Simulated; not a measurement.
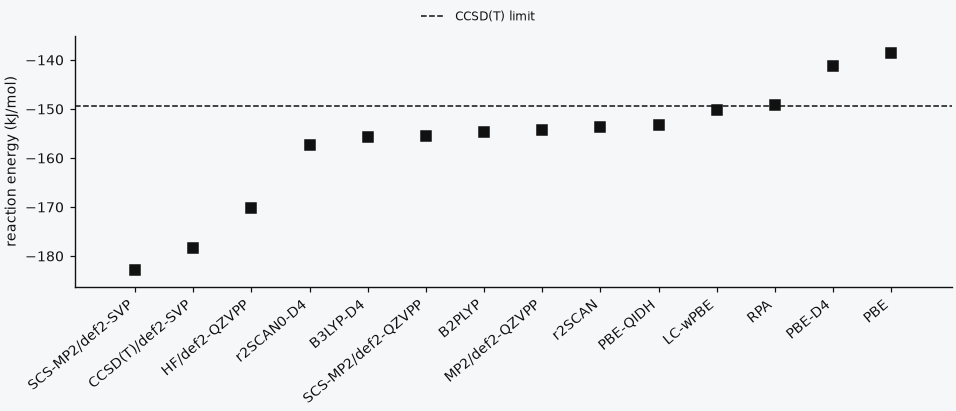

Electronic reaction energy of BGeH₃ClF (F[B](Cl)[GeH3]) + C₂H₆O (CCO) → C₂H₅BClFO (CCOB(F)Cl) + GeH₄ ([GeH4]) (SMILES in brackets) at several levels (functionals in def2-TZVPP unless a basis is named), isolated molecules at PBE0-D4 triple-zeta geometries, minima by their frequencies, no zero-point or thermal terms. The line is frozen-core CCSD(T) at the basis limit (MP2 extrapolated from triple and quadruple zeta, plus CCSD(T) less MP2 in a smaller set). B2PLYP, PBE-QIDH and RPA hold a correlation term that converges slowly with the basis, so part of the distance to the limit is basis error. No dispersion term is added to B2PLYP, r2SCAN, PBE-QIDH, LC-wPBE and PBE. The distance of SCS-MP2/def2-SVP, CCSD(T)/def2-SVP, SCS-MP2/def2-QZVPP and MP2/def2-QZVPP to the limit includes basis error.

> What do zero-point energy and temperature add?

Zero-point change −4.1 kJ/mol; at 298.15 K and 1 bar the CCSD(T) limit plus thermal terms gives an enthalpy of reaction of −154.4 and a free energy of −140.9 kJ/mol (harmonic PBE0-D4 modes, ideal gas).

> Which level comes closest to the line (CCSD(T) limit), and which misses most?

Closest RPA (−149.1 kJ/mol), against −149.4 kJ/mol; farthest SCS-MP2/def2-SVP (−182.8 kJ/mol).

Known limits of this run: no scalar relativity up to krypton; outer-core shells are correlated without core-valence functions, which makes the correlated values less sure; one conformer of each flexible molecule.
